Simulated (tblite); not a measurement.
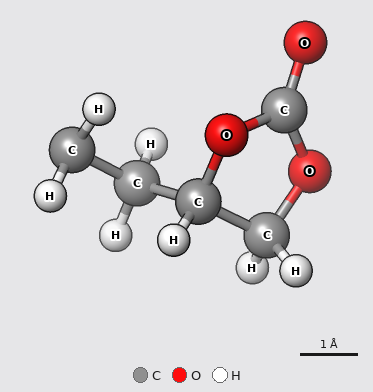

C₅H₇O₃ (multiplicity 2), before the relaxation. Style: ball-and-stick. Shown at a tilt.

The calculation used GFN2-xTB geometry optimisation, gas phase (tblite).

```xyz
15

C     2.0253   -0.8610   -0.5981
C     0.8727    0.1236   -0.8332
C     0.1321    0.2459    0.4675
C    -1.0394    1.1897    0.4015
O    -2.0979    0.3450   -0.0111
C    -1.7443   -0.9721    0.1843
O    -2.3793   -2.0291   -0.0927
O    -0.4758   -0.9808    0.7892
H     1.5762   -1.7163   -0.0110
H     2.7191   -0.3624    0.1035
H     1.3289    1.0977   -1.1066
H     0.2942   -0.2254   -1.6795
H     0.8789    0.5670    1.2459
H    -0.8771    1.9964   -0.3231
H    -1.2180    1.5900    1.4413
```

**Where does the relaxation end?**

The atom that moves furthest after the best rigid fit is H9 (0.99 Å). Largest moves by element: H 0.99 Å, O 0.55 Å, C 0.25 Å. Some distances before and after: C6–O7 1.264 → 1.185 Å, C1–C2 1.534 → 1.470 Å, C6–O8 1.405 → 1.342 Å, C1–H9 1.130 → 1.071 Å. Bond angles that change, for instance: C2–C1–H9 105.5° → 120.7°, H9–C1–H10 105.1° → 118.7°, C2–C1–H10 106.2° → 119.7°. Over 91 geometry steps the energy falls by 27.3 kcal/mol.

History of the run:

```json
{"step": "0", "E − E(0), kcal/mol": "0.00"}
{"step": "1", "E − E(0), kcal/mol": "-9.73"}
{"step": "2", "E − E(0), kcal/mol": "-15.80"}
{"step": "3", "E − E(0), kcal/mol": "-17.45"}
{"step": "4", "E − E(0), kcal/mol": "-19.82"}
{"step": "5", "E − E(0), kcal/mol": "-20.39"}
{"step": "6", "E − E(0), kcal/mol": "-21.16"}
{"step": "7", "E − E(0), kcal/mol": "-21.89"}
{"step": "8", "E − E(0), kcal/mol": "-22.80"}
{"step": "9", "E − E(0), kcal/mol": "-23.45"}
{"step": "10", "E − E(0), kcal/mol": "-23.94"}
{"step": "14", "E − E(0), kcal/mol": "-25.13"}
{"step": "19", "E − E(0), kcal/mol": "-26.14"}
{"step": "23", "E − E(0), kcal/mol": "-26.51"}
{"step": "27", "E − E(0), kcal/mol": "-26.76"}
{"step": "31", "E − E(0), kcal/mol": "-26.89"}
{"step": "36", "E − E(0), kcal/mol": "-26.98"}
{"step": "40", "E − E(0), kcal/mol": "-27.03"}
{"step": "44", "E − E(0), kcal/mol": "-27.14"}
{"step": "48", "E − E(0), kcal/mol": "-27.22"}
{"step": "53", "E − E(0), kcal/mol": "-27.24"}
{"step": "57", "E − E(0), kcal/mol": "-27.25"}
{"step": "61", "E − E(0), kcal/mol": "-27.25"}
{"step": "65", "E − E(0), kcal/mol": "-27.26"}
{"step": "70", "E − E(0), kcal/mol": "-27.27"}
{"step": "74", "E − E(0), kcal/mol": "-27.28"}
{"step": "78", "E − E(0), kcal/mol": "-27.30"}
{"step": "82", "E − E(0), kcal/mol": "-27.33"}
{"step": "87", "E − E(0), kcal/mol": "-27.35"}
{"step": "91", "E − E(0), kcal/mol": "-27.35"}
```

The structure at the end:

```xyz
15

C     2.1477   -0.7769   -0.4874
C     1.0414    0.1663   -0.7073
C     0.0594    0.1957    0.4967
C    -1.1167    1.1753    0.2923
O    -2.2433    0.3346    0.1559
C    -1.9001   -0.9490    0.3734
O    -2.6580   -1.8590    0.3461
O    -0.5875   -1.0569    0.6313
H     2.0921   -1.7799   -0.8590
H     2.9347   -0.5234    0.1960
H     1.4190    1.1879   -0.8164
H     0.4710   -0.1070   -1.5972
H     0.6141    0.3885    1.4205
H    -1.0106    1.7736   -0.6165
H    -1.2677    1.8386    1.1494
```

The end point in the same view:

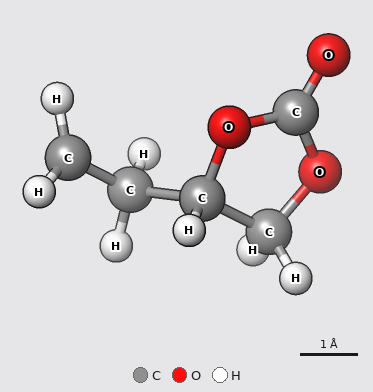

Timing: the GFN2-xTB geometry optimisation behind this (15 atoms in its input) took 0.39 s on one thread of Arm Neoverse V2, with a peak memory of 0.18 GiB. The host was shared with other jobs, which can slow a run.
